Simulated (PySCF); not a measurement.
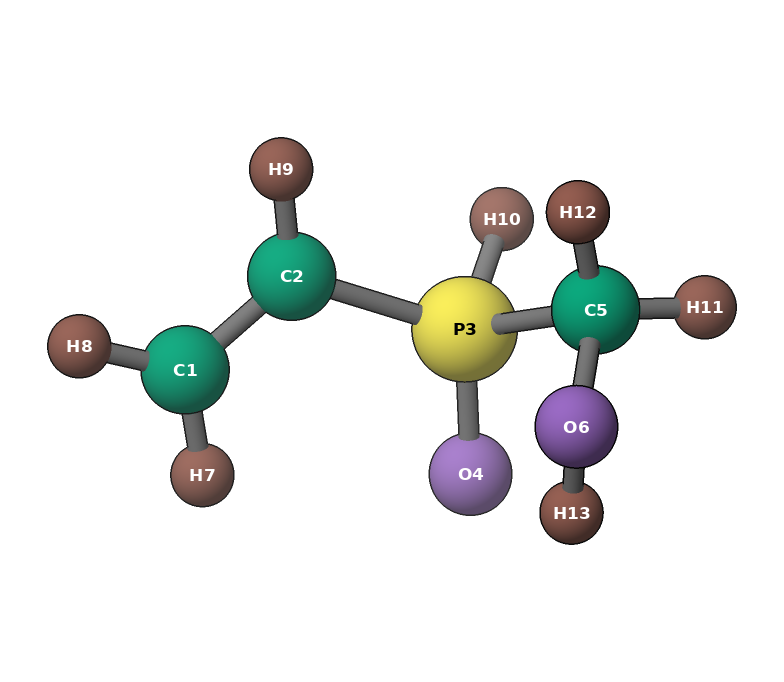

Computed geometry: GFN2-xTB optimisation. No frequency run is at hand to confirm it as a minimum. Method: delta-SCF UKS SCAN, pcX-2 on the ionised atom, pcseg-1 elsewhere, spin-free X2C (PySCF 2.14.0).

Give the core-electron binding energies (to vacuum; p and d levels without spin–orbit splitting) of C1 1s, C2 1s, P3 1s, P3 2p, O4 1s, C5 1s, O6 1s.

| atom | level | binding energy (eV) |
| --- | --- | --- |
| C1 | 1s | 290.9 |
| C2 | 1s | 290.8 |
| P3 | 1s | 2152.0 |
| P3 | 2p | 138.3 |
| O4 | 1s | 536.5 |
| C5 | 1s | 292.3 |
| O6 | 1s | 539.0 |

The geometry is semi-empirical. Around P such bond lengths and angles can be off by a tenth of an ångström or more and by several degrees, and values that hang on the shape move with them.

The PySCF run behind this (13 atoms in its input) took 3.3 min of wall time on one thread (processor not recorded).
